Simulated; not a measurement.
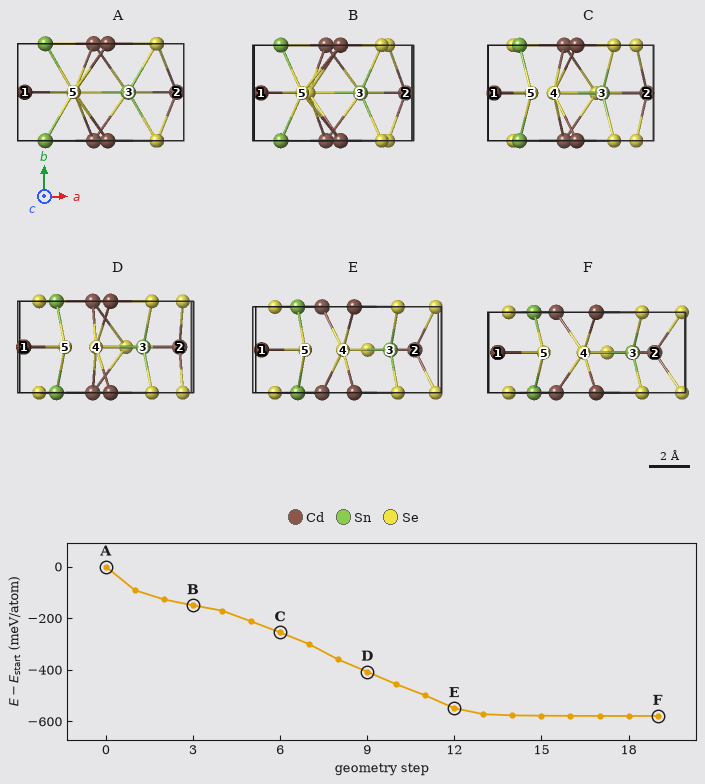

Frames of a relaxation of a crystal of Cd2SnSe3 (built on the Ca2ZnGa3-8 type type), marked on the history of the run. The picture is a ball-and-stick view of the conventional cell (2 times the calculation's cell), seen along the c axis. Lengths and directions refer to the drawn axes.

These are results of an electronic-structure code, DFT, PBEsol, plane waves, PAW, not measurements. Set-up: plane-wave cutoff 420 eV; k-point mesh 6 × 6 × 4; occupations fermi dirac; smearing width 0.03 eV; no spin polarisation; cell and atoms relaxed; force threshold 0.01 eV/Å; at most 120 steps.

### What happens along the run?

The run was cut off at its time limit before the relaxation converged, so the last structure is only a point on the way. A Se atom moves most relative to the cell: 1.53 Å along [2 0 1]. By element the largest moves are Se 1.53 Å, Cd 1.28 Å, Sn 1.00 Å. The volume changes by −7.3 %, with a 11.610 → 12.464 Å (+7.4 %), b 4.906 → 4.069 Å (−17.1 %), c 8.054 → 7.567 Å (−6.1 %), β 133.6° → 126.6°. Some distances before and after: Se–Se 3.117 → 4.932 Å, Se–Se 2.884 → 4.295 Å, Cd–Se 3.574 → 4.929 Å, Cd–Se 3.545 → 4.744 Å. New bonds form, among them: Cd–Se (3.63 → 2.69 Å). Bond angles that change, for instance: Se–Sn–Se 91.5° → 132.5°, Se–Sn–Se 117.8° → 83.6°, Se–Sn–Se 120.1° → 93.1°. The space group stays Cm (No. 8). After 19 geometry steps the energy has fallen by 579 meV per atom. Largest force component: 0.64 eV/Å at the start, 0.012 eV/Å at the end. Pressure: −4.11 GPa at the start and 0.03 GPa at the end. From step 0 to 3: a Se atom moves most (0.49 Å), volume −11.6 %, energy −150 meV per atom. From step 3 to 6: a Se atom moves most (0.48 Å), volume −1.8 %, energy −105 meV per atom. From step 6 to 9: a Se atom moves most (0.43 Å), volume −2.1 %, energy −152 meV per atom. From step 9 to 12: a Cd atom moves most (0.62 Å), volume +5.7 %, energy −141 meV per atom. From step 12 to 19: a Cd atom moves most (0.33 Å), volume +3.3 %, energy −29.9 meV per atom.

Limits of the set-up: layers or molecules are held without a dispersion correction, so their spacing is unreliable.

The PBEsol relaxation behind this (6 atoms in its input) was stopped at its time limit after 9.3 min of wall time on 2 threads of Arm Neoverse V1, with a peak memory of 0.83 GiB. The command was `dft run input.yaml --threads 2 --pin off --max-ram 2211MiB --backend cpu --events-out ev --progress --plain --runs-dir out`. The host was shared, and the program was a development build.
